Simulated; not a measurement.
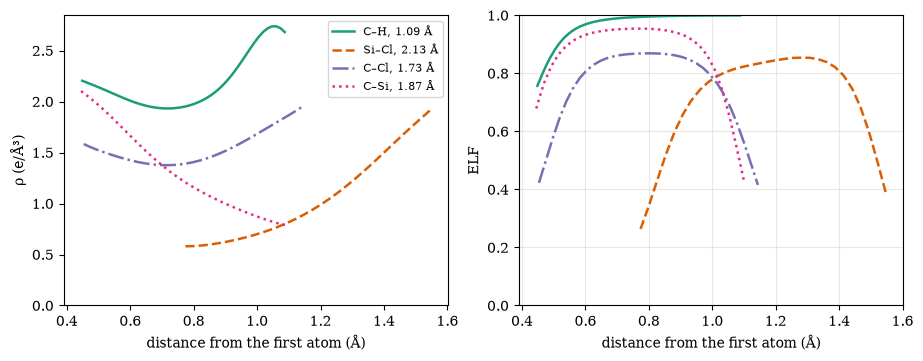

Figure. CHCl$_{2}$Si (SMILES Cl[CH][Si]Cl) (doublet). Total electron density and electron localisation function along straight lines between neighbouring atoms. The curves leave out the atomic cores.

Geometry: B3LYP-D3(BJ)/6-311G**.

These are results of an electronic-structure code, isolated molecule in a Gaussian basis; Kohn-Sham density functional theory, functional PBE0, not measurements.

```xyz
5

C     0.1319    0.7248   -0.1423
Cl    0.2649   -1.6197   -1.9298
Cl   -0.1498    1.8157    1.1653
Si   -0.4564   -1.0479   -0.0045
H     0.6543    1.2027   -0.9669
```

> Compare the contacts.

C–H (1.09 Å): the density is about 2.1 e/Å³ at the midpoint; the ELF climbs to about 1 towards the hydrogen, as it does in any bond to H: an ordinary covalent bond to hydrogen.
Si–Cl (2.13 Å): ρ is about 0.77 e/Å³ halfway; the ELF peaks at about 0.85 between the atoms, as expected for a polar covalent bond.
C–Cl (1.73 Å): ρ is about 1.5 e/Å³ halfway; the ELF peaks at about 0.85 between the atoms: a shared electron pair.
C–Si (1.87 Å): the density is about 0.95 e/Å³ at the midpoint; the ELF peaks at about 0.95 between the atoms; a shared electron pair.

Cost: the run behind this (5 atoms in its input) took 11 s of wall time on 2 threads of Intel Xeon Platinum 8259CL (Skylake/Cascade Lake). Command: `dft run input.yaml --threads 2 --pin off --max-ram 4350MiB --events-out events.jsonl --progress --plain --runs-dir runs`. The host was shared, so the time is rough. The program was a development build.
